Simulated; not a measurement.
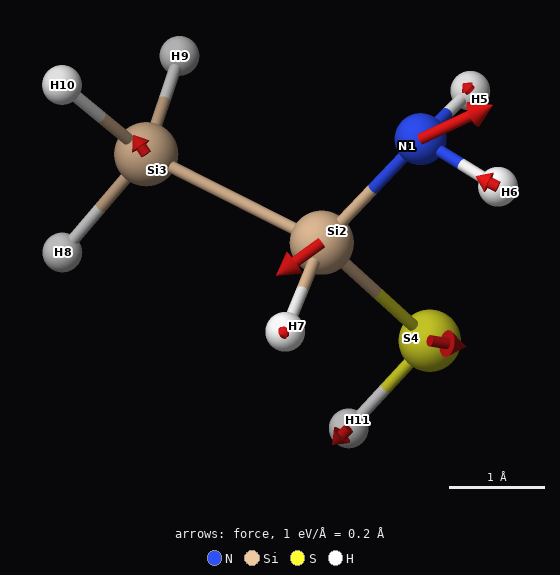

Starting geometry of Si2NH7S (coarse preliminary run) with the computed forces as red arrows. A ball-and-stick model, seen at a tilt.

The start comes from a force field.

The calculation used an electronic-structure code, RKS PBE-D4/def2-SVP. (force threshold 0.03 eV/Å; at most 200 steps)

Is this structure relaxed? If not, where do the atoms go?

Answer. It isn't relaxed: the largest force vector, on N1, is 4.45 eV/Å. The final displacements have little in common with the starting forces (cosine between the two patterns 0.23). The energy falls by 54.8 kJ/mol in 5 accepted moves (6 points after the start). The largest force component goes from 3.6 to 0.027 eV/Å. The line search rejected the trial step at point 4 of the run, counted from 0. H11 moves most after the best rigid fit: 0.45 Å. Largest moves by element: H 0.45 Å, S 0.33 Å, Si 0.14 Å, N 0.09 Å. Among the contacts that change: Si2–S4 2.063 → 2.192 Å, N1–Si2 1.648 → 1.740 Å, Si2–Si3 2.290 → 2.351 Å, S4–H11 1.317 → 1.364 Å. Among the angles between lasting bonds that change: H5–N1–H6 99.0° → 110.3°, Si2–N1–H6 110.5° → 118.6°, Si2–N1–H5 110.9° → 118.4°.

A run of the calculation behind this (11 atoms in its input) took 11 s (wall time) on 4 threads of Intel Xeon Platinum 8375C. The host was shared, so the time is rough. The program was a development build.
